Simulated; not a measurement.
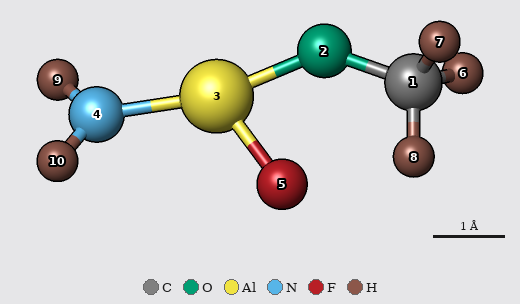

The structure (ball-and-stick view, seen at a tilt; atoms are numbered from 1 in the order of the input). Sticks mark near contacts. Bond lengths as drawn: Al–F 1.65 Å, Al–N 1.75 Å, Al–O 1.67 Å, C–H 1.09 to 1.10 Å, C–O 1.40 Å and H–N 1.01 Å.

## Run report: CH5AlFNO, single-point calculation

CH5AlFNO, SMILES C[O][Al]([NH2])[F], computed with RKS PBE0-D4/def2-TZVP.

Figures and captions count atoms from 1; the log counts them from 0 in places.

**Input**
```yaml
crystal:
  periodic: [false, false, false]
  atoms:
    - { symbol: C, position_ang: [-1.158344, 2.181469, 0.596782] }
    - { symbol: O, position_ang: [-0.559794, 0.939083, 0.372607] }
    - { symbol: Al, position_ang: [0.380817, 0.231315, -0.81666] }
    - { symbol: "N", position_ang: [1.343837, -0.862614, -1.786548] }
    - { symbol: F, position_ang: [0.108651, 1.763576, -1.363071] }
    - { symbol: H, position_ang: [-2.242078, 2.06309, 0.699399] }
    - { symbol: H, position_ang: [-0.778232, 2.619294, 1.525674] }
    - { symbol: H, position_ang: [-0.969132, 2.891622, -0.216455] }
    - { symbol: H, position_ang: [1.22995, -1.861625, -1.801491] }
    - { symbol: H, position_ang: [2.084488, -0.574457, -2.402845] }
basis:
  gaussian: { orbitals: def2-TZVP }
hamiltonian:
  xc: pbe0
  dispersion: d4
output:
  forces: true
```

Hardware: 1 thread of Arm Neoverse N1, 98 GiB of memory available, shared host.

Launched with:
```bash
dft run input.yaml --threads 1 --pin off --max-ram 2560MiB --backend cpu --events-out ev --progress --plain --runs-dir out
```

**The program's output**
```
Engine: dft, aarch64-unknown-linux-gnu
Functional definition: PBE0
  parameter a = 0.25
  parameter kappa = 0.804
  parameter beta = 0.06672455060314922
  exchange = (1 - a)*pbe_x(kappa = kappa, mu = beta*pi^2/3) + a*exact_x
  correlation = pbe_c(beta = beta)
1141 factors; their error is unknown
mean field evaluation 1: about -13949.2239 eV, gradient 9.0e1 eV
mean field evaluation 2: about -13916.0754 eV, gradient 1.5e2 eV
mean field evaluation 4: about -13963.4614 eV, gradient 1.1e1 eV
mean field evaluation 8: about -13963.6608 eV, gradient 2.5e-1 eV
mean field evaluation 16: about -13963.6861 eV, gradient 1.3e-4 eV
mean field -13963.68610701 eV, -513.1559995061 hartree, gradient 3.7e-5 eV, S^2 0.000000; 0 other end points of the search recorded, 0 dependent functions left out
the calculation of the forces begins
reference -13963.68614185 eV, -513.1560007864 hartree; 24, 24 occupied and 167, 167 virtual orbitals, 1141 factors
Total energy: -13963.82442348 eV, -513.1610825427 hartree
Atom 0 at    -1.158344     2.181469     0.596782 Å, force    -0.143161    -0.103200     0.242240 eV/Å
Atom 1 at    -0.559794     0.939083     0.372607 Å, force    -1.164506    -2.874130     3.971003 eV/Å
Atom 2 at     0.380817     0.231315    -0.816660 Å, force    -0.805069     2.549243    -0.165819 eV/Å
Atom 3 at     1.343837    -0.862614    -1.786548 Å, force    -0.424595    -0.654081     0.631626 eV/Å
Atom 4 at     0.108651     1.763576    -1.363071 Å, force     2.512455     1.318379    -5.095696 eV/Å
Atom 5 at    -2.242078     2.063090     0.699399 Å, force    -0.033927    -0.061936     0.080791 eV/Å
Atom 6 at    -0.778232     2.619294     1.525674 Å, force    -0.008848    -0.067083     0.088540 eV/Å
Atom 7 at    -0.969132     2.891622    -0.216455 Å, force    -0.069436    -0.189680     0.247870 eV/Å
Atom 8 at     1.229950    -1.861625    -1.801491 Å, force     0.201427    -0.073414    -0.005298 eV/Å
Atom 9 at     2.084488    -0.574457    -2.402845 Å, force    -0.064340     0.155903     0.004741 eV/Å
Dipole moment:     0.330641    -0.723979    -0.128771 e Å
```

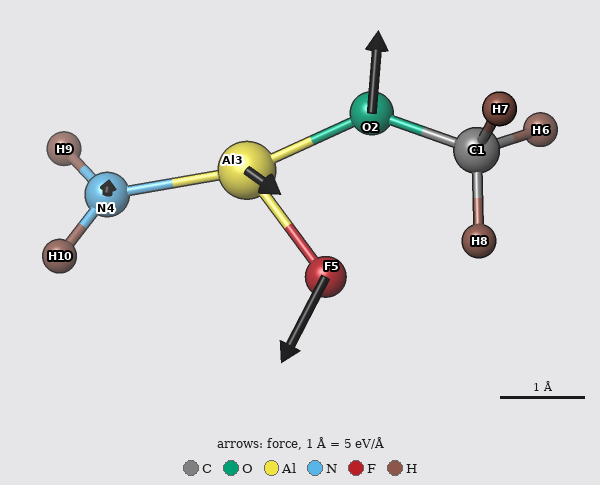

Forces on the atoms as black arrows (ball-and-stick view, seen at a tilt; atoms are numbered from 1 in the order of the input); the smallest are left out. The largest act on F5 (5.83 eV/Å); O2 (5.04 eV/Å); Al3 (2.68 eV/Å). The geometry is not a stationary point of this energy.

**Key numbers**

```tsv
quantity	value
outcome	converged
total energy	−13963.8244 eV
mean-field energy	−13963.6861 eV
largest force (length of the vector)	5.832 eV/Å
wall time	15 s
peak memory	0.4 GiB
```
